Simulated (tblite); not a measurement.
## Run report: C₆H₁₄AlP, geometry relaxation

The run: geometry relaxation of C₆H₁₄AlP. Method and program: GFN2-xTB geometry optimisation, gas phase (tblite 0.8.0).

It belongs to a series of runs on one base structure; here: phosphine turned into its AlH3 adduct.

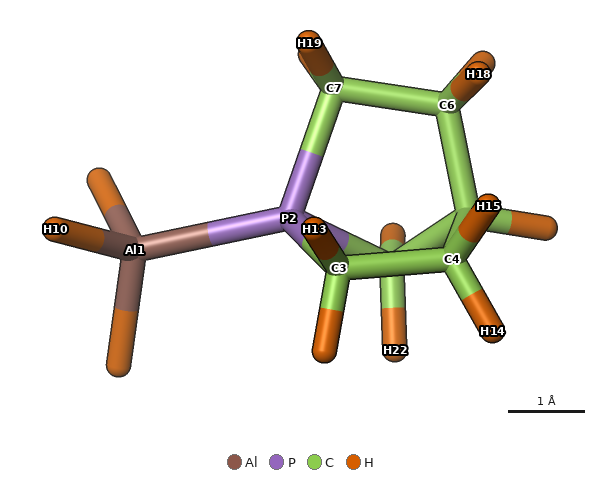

Figure 1. The structure as given in the input (stick view, seen at a tilt; atoms are numbered from 1 in the order of the input). Sticks mark near contacts.

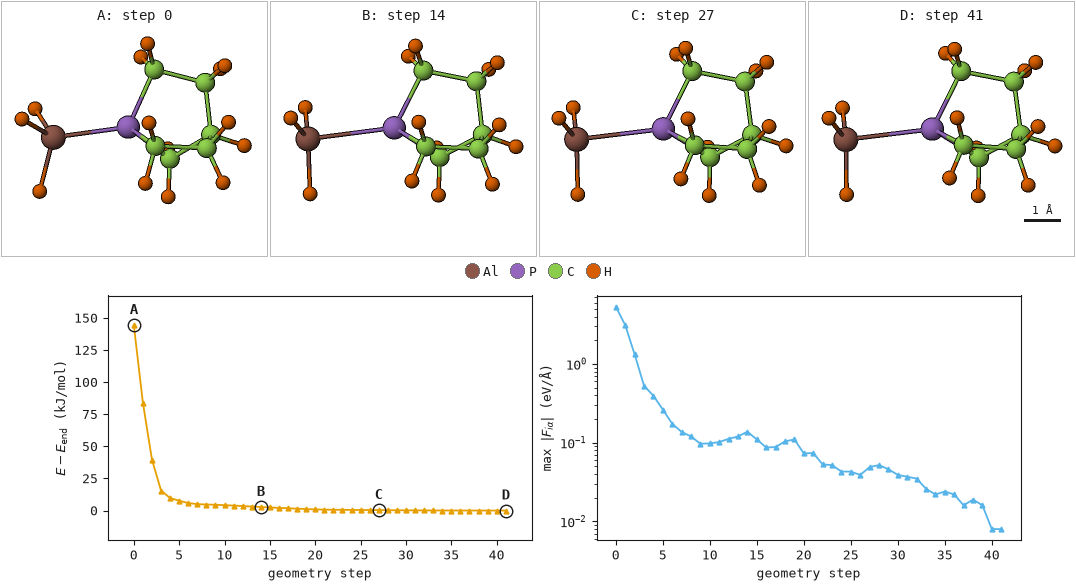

Figure 2. Frames of the relaxation (ball-and-stick view, seen at a tilt) above the curves, on which the letters mark them (steps are counted from 0).

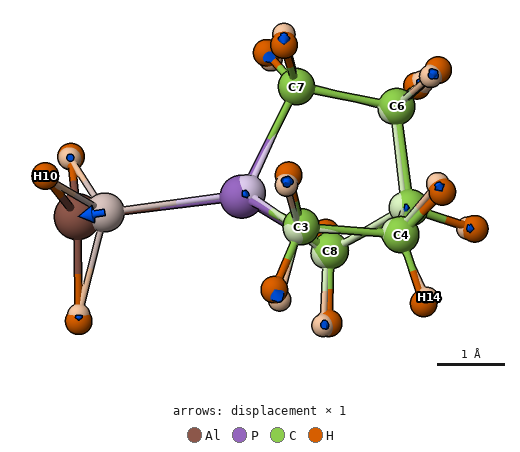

Figure 3. Start (faint) and end (solid) with the displacements as blue arrows, at true length (ball-and-stick view, seen at a tilt). The two geometries are laid on each other by the best rigid fit. After 41 geometry steps the energy has fallen by 144.4 kJ/mol. Largest force component: 5.3 eV/Å at the start, 0.008 eV/Å at the end. Al1 moves most after the best rigid fit: 0.42 Å. By element the largest moves are Al 0.42 Å, H 0.25 Å, P 0.11 Å, C 0.09 Å. Among the contacts that change: Al1–P2 2.168 → 2.496 Å, C4–C5 1.493 → 1.533 Å, C5–C6 1.496 → 1.533 Å, C6–C7 1.504 → 1.541 Å. Among the angles that change: P2–Al1–H11 112.8° → 96.9°, P2–Al1–H10 113.1° → 97.6°, P2–Al1–H9 111.3° → 96.0°. (Atoms are counted from 1 in the order of the input.)

The input and output of the run follow.

### Input file
```
{"job": {"kind": "relax", "xc": "GFN2-xTB", "basis": "xTB"}, "charge": 0, "multiplicity": 1}
Al     2.678600    -0.140300    -1.250600
P      0.752800    -0.047300    -0.260100
C      0.443900     1.217800     1.001400
C     -1.077100     1.212400     1.020400
C     -1.592700     0.226600     0.025400
C     -1.413300    -1.170300     0.528400
C      0.037600    -1.559800     0.447700
C     -0.722800     0.378400    -1.231900
H      2.837400    -1.499700    -2.093300
H      3.912300    -0.117700    -0.230700
H      2.910700     1.069600    -2.270200
H      0.713800     2.200200     0.558800
H      0.901500     1.021200     1.977100
H     -1.522200     2.184900     0.800800
H     -1.461900     0.893600     2.018300
H     -2.646800     0.372700    -0.247300
H     -2.074700    -1.902700     0.069600
H     -1.676800    -1.151800     1.617800
H      0.486900    -1.849900     1.416700
H      0.130100    -2.364500    -0.316000
H     -0.956800    -0.367600    -1.994100
H     -0.670800     1.413600    -1.588900
```

The first line tells a small driver script what to run in tblite; the rest is the geometry in Å.

Launched with:
```bash
OMP_NUM_THREADS=1 python <driver script> task.json out
```

### Output
```
step      E/eV     max force
  0    -640.99309    6.006
  1    -641.61883    3.506
  2    -642.07830    1.510
  3    -642.32793    0.618
  4    -642.38786    0.487
  5    -642.41050    0.334
  6    -642.42886    0.208
  7    -642.43752    0.139
  8    -642.44063    0.120
  9    -642.44294    0.099
 10    -642.44594    0.101
 11    -642.44920    0.132
 12    -642.45290    0.160
 13    -642.45686    0.127
 14    -642.46086    0.151
 15    -642.46454    0.119
 16    -642.46785    0.106
 17    -642.47092    0.118
 18    -642.47410    0.136
 19    -642.47740    0.148
 20    -642.48020    0.097
 21    -642.48198    0.085
 22    -642.48295    0.061
 23    -642.48359    0.073
 24    -642.48419    0.058
 25    -642.48478    0.061
 26    -642.48537    0.053
 27    -642.48593    0.058
 28    -642.48649    0.057
 29    -642.48708    0.055
 30    -642.48764    0.045
 31    -642.48811    0.050
 32    -642.48849    0.046
 33    -642.48876    0.029
 34    -642.48895    0.025
 35    -642.48909    0.028
 36    -642.48919    0.027
 37    -642.48927    0.020
 38    -642.48933    0.019
 39    -642.48937    0.018
 40    -642.48940    0.013
 41    -642.48942    0.009
```

### Trajectory as extended XYZ (Å, eV, eV/Å), 5 of the 42 frames kept, from step=0 to step=41
```
22
Properties=species:S:1:pos:R:3:forces:R:3 step=0 energy=-640.99309
Al    2.6786   -0.1403   -1.2506    5.3440  -0.3820  -2.7150
P     0.7528   -0.0473   -0.2601   -0.1780  -0.1050   0.5520
C     0.4439    1.2178    1.0014   -0.4880   0.6620  -0.3910
C    -1.0771    1.2124    1.0204   -1.3540   0.3030   1.7510
C    -1.5927    0.2266    0.0254   -1.5670   0.0640  -1.8100
C    -1.4133   -1.1703    0.5284   -1.0690  -0.7170   2.2750
C     0.0376   -1.5598    0.4477    0.3660  -0.5450  -0.5100
C    -0.7228    0.3784   -1.2319    0.0410  -0.1530   0.7780
H     2.8374   -1.4997   -2.0933   -0.7520   0.0220   0.3290
H     3.9123   -0.1177   -0.2307   -0.6660   0.0770   0.4240
H     2.9107    1.0696   -2.2702   -0.7410   0.1200   0.3230
H     0.7138    2.2002    0.5588    0.5970  -0.5150   0.5230
H     0.9015    1.0212    1.9771    0.0580   0.2180  -0.3660
H    -1.5222    2.1849    0.8008    0.2200   0.1430   0.1530
H    -1.4619    0.8936    2.0183    0.1980   0.4580  -0.4100
H    -2.6468    0.3727   -0.2473   -0.0610   0.2550   0.3230
H    -2.0747   -1.9027    0.0696   -0.0130   0.0700  -0.2200
H    -1.6768   -1.1518    1.6178   -0.2250  -0.1960  -0.6650
H     0.4869   -1.8499    1.4167   -0.1190   0.0140  -0.6320
H     0.1301   -2.3645   -0.3160    0.4640   0.2460   0.5890
H    -0.9568   -0.3676   -1.9941    0.0640   0.3310  -0.0910
H    -0.6708    1.4136   -1.5889   -0.1170  -0.3700  -0.2070
22
Properties=species:S:1:pos:R:3:forces:R:3 step=10 energy=-642.44594
Al    3.0257   -0.1673   -1.4273    0.0790  -0.0010  -0.0530
P     0.8366   -0.0506   -0.2969   -0.0090   0.0600   0.0400
C     0.3945    1.2195    0.9751    0.0290  -0.0450  -0.0220
C    -1.1430    1.2311    1.0504   -0.0060   0.0190  -0.0160
C    -1.6601    0.2228    0.0162   -0.0300   0.0150   0.0660
C    -1.4590   -1.1896    0.5824   -0.0440   0.0190  -0.0320
C     0.0292   -1.5433    0.4307    0.0170   0.0440   0.0040
C    -0.7251    0.3512   -1.1837    0.0380  -0.0170   0.0060
H     2.7732   -1.5683   -2.1125    0.0250   0.0680   0.0200
H     3.9246   -0.1070   -0.1332   -0.0200  -0.0020  -0.0700
H     2.8516    1.1421   -2.2933    0.0220  -0.0690   0.0390
H     0.7801    2.1746    0.6067    0.0350  -0.0140   0.0580
H     0.8755    1.0198    1.9333   -0.0190  -0.0610  -0.0210
H    -1.5284    2.2276    0.8380    0.0070   0.0540  -0.0590
H    -1.4896    0.9559    2.0453   -0.0070   0.0140   0.0460
H    -2.7047    0.4071   -0.2362   -0.0630   0.0090   0.0130
H    -2.0845   -1.9103    0.0575    0.0070  -0.0230  -0.0980
H    -1.7556   -1.2079    1.6298   -0.0370  -0.0400   0.0430
H     0.4959   -1.8368    1.3702    0.0400   0.0500   0.0390
H     0.1800   -2.3609   -0.2781    0.0190  -0.0340   0.0070
H    -0.9376   -0.3539   -1.9865   -0.0310  -0.0170   0.0150
H    -0.6897    1.3635   -1.5887   -0.0520  -0.0270  -0.0270
22
Properties=species:S:1:pos:R:3:forces:R:3 step=20 energy=-642.48020
Al    3.0511   -0.1679   -1.4454    0.0300   0.0190  -0.0560
P     0.8195   -0.0293   -0.3293   -0.0010   0.0700   0.0630
C     0.3979    1.1976    0.9915    0.0480  -0.0110  -0.0100
C    -1.1413    1.2529    1.0469    0.0470   0.0320   0.0350
C    -1.6814    0.2299    0.0437    0.0220   0.0420  -0.0200
C    -1.4644   -1.1923    0.5663   -0.0460  -0.0130  -0.0050
C     0.0367   -1.5086    0.4511    0.0490  -0.0210  -0.0150
C    -0.7736    0.3447   -1.1768    0.0660  -0.0040  -0.0710
H     2.8159   -1.5565   -2.1376   -0.0210  -0.0240   0.0090
H     3.9688   -0.1109   -0.1758   -0.0270  -0.0060   0.0310
H     2.8956    1.1324   -2.3092   -0.0110   0.0200  -0.0010
H     0.8338    2.1617    0.7168   -0.0280  -0.0160   0.0110
H     0.8488    0.9002    1.9404   -0.0210  -0.0400  -0.0240
H    -1.4935    2.2485    0.7752    0.0130   0.0240  -0.0020
H    -1.5005    1.0392    2.0529   -0.0400  -0.0220   0.0070
H    -2.7323    0.4157   -0.1878   -0.0120  -0.0080   0.0250
H    -2.0385   -1.8868   -0.0452   -0.0350  -0.0710  -0.0280
H    -1.8181   -1.2912    1.5909    0.0090   0.0330   0.0620
H     0.5110   -1.7327    1.4060   -0.0110   0.0480   0.0710
H     0.2138   -2.3628   -0.2036    0.0320  -0.0730  -0.0210
H    -0.9888   -0.3990   -1.9416   -0.0500  -0.0280  -0.0650
H    -0.7710    1.3346   -1.6301   -0.0140   0.0480   0.0040
22
Properties=species:S:1:pos:R:3:forces:R:3 step=31 energy=-642.48811
Al    3.0511   -0.1625   -1.4612   -0.0230   0.0070   0.0020
P     0.8160   -0.0244   -0.3441    0.0240  -0.0230  -0.0370
C     0.4008    1.1800    0.9944    0.0040   0.0010   0.0160
C    -1.1366    1.2515    1.0416   -0.0030   0.0130   0.0120
C    -1.6813    0.2304    0.0373    0.0040   0.0090   0.0000
C    -1.4618   -1.1942    0.5582   -0.0020   0.0010   0.0040
C     0.0452   -1.5011    0.4567   -0.0030  -0.0040   0.0210
C    -0.7800    0.3476   -1.1891   -0.0110   0.0120  -0.0150
H     2.8101   -1.5575   -2.1390   -0.0110  -0.0070  -0.0190
H     3.9452   -0.1138   -0.1749   -0.0010   0.0070   0.0240
H     2.9031    1.1430   -2.3202    0.0000  -0.0030  -0.0080
H     0.8457    2.1481    0.7578    0.0120   0.0100  -0.0050
H     0.8390    0.8405    1.9335    0.0090  -0.0130   0.0300
H    -1.4697    2.2531    0.7676   -0.0220   0.0020  -0.0370
H    -1.5158    1.0457    2.0420    0.0120  -0.0260   0.0260
H    -2.7352    0.4184   -0.1782   -0.0070  -0.0200  -0.0210
H    -2.0322   -1.8971   -0.0501    0.0060  -0.0050  -0.0200
H    -1.8155   -1.2879    1.5846    0.0010   0.0090   0.0200
H     0.5038   -1.6708    1.4316    0.0240   0.0030   0.0190
H     0.2484   -2.3817   -0.1568   -0.0250   0.0050   0.0030
H    -1.0080   -0.3899   -1.9584    0.0040  -0.0050  -0.0140
H    -0.7827    1.3419   -1.6340    0.0060   0.0280  -0.0030
22
Properties=species:S:1:pos:R:3:forces:R:3 step=41 energy=-642.48942
Al    3.0453   -0.1620   -1.4627    0.0000  -0.0010  -0.0010
P     0.8165   -0.0263   -0.3477   -0.0030  -0.0070  -0.0030
C     0.4023    1.1759    0.9949    0.0000   0.0000   0.0000
C    -1.1357    1.2501    1.0397   -0.0080  -0.0010  -0.0030
C    -1.6798    0.2295    0.0342   -0.0010  -0.0060   0.0000
C    -1.4598   -1.1931    0.5600    0.0020  -0.0020   0.0000
C     0.0473   -1.4993    0.4624   -0.0020  -0.0010   0.0020
C    -0.7787    0.3507   -1.1922   -0.0010   0.0000  -0.0010
H     2.8016   -1.5555   -2.1465    0.0000   0.0020  -0.0050
H     3.9300   -0.1106   -0.1667   -0.0080   0.0000   0.0000
H     2.9033    1.1418   -2.3250    0.0020   0.0000  -0.0040
H     0.8515    2.1434    0.7638    0.0020   0.0070   0.0000
H     0.8369    0.8289    1.9339    0.0010   0.0040   0.0060
H    -1.4723    2.2497    0.7620    0.0040   0.0080  -0.0030
H    -1.5125    1.0406    2.0408   -0.0030   0.0010   0.0050
H    -2.7342    0.4119   -0.1856    0.0000   0.0030   0.0020
H    -2.0265   -1.8991   -0.0488    0.0040   0.0010  -0.0010
H    -1.8156   -1.2817    1.5866   -0.0010  -0.0030  -0.0010
H     0.5109   -1.6582    1.4376   -0.0030  -0.0060   0.0000
H     0.2452   -2.3855   -0.1439    0.0070   0.0000   0.0030
H    -1.0073   -0.3807   -1.9675    0.0040  -0.0030   0.0010
H    -0.7788    1.3490   -1.6300    0.0050   0.0040   0.0040
```

### Summary

```json
{"quantity": "outcome", "value": "converged"}
{"quantity": "total energy", "value": "−642.4894 eV"}
{"quantity": "hardware", "value": "1 CPU thread, shared host"}
{"quantity": "wall time", "value": "0.62 s"}
{"quantity": "peak memory", "value": "0.18 GiB"}
```

Hardware used: one thread of Arm Neoverse N1. The machine was shared with other jobs.
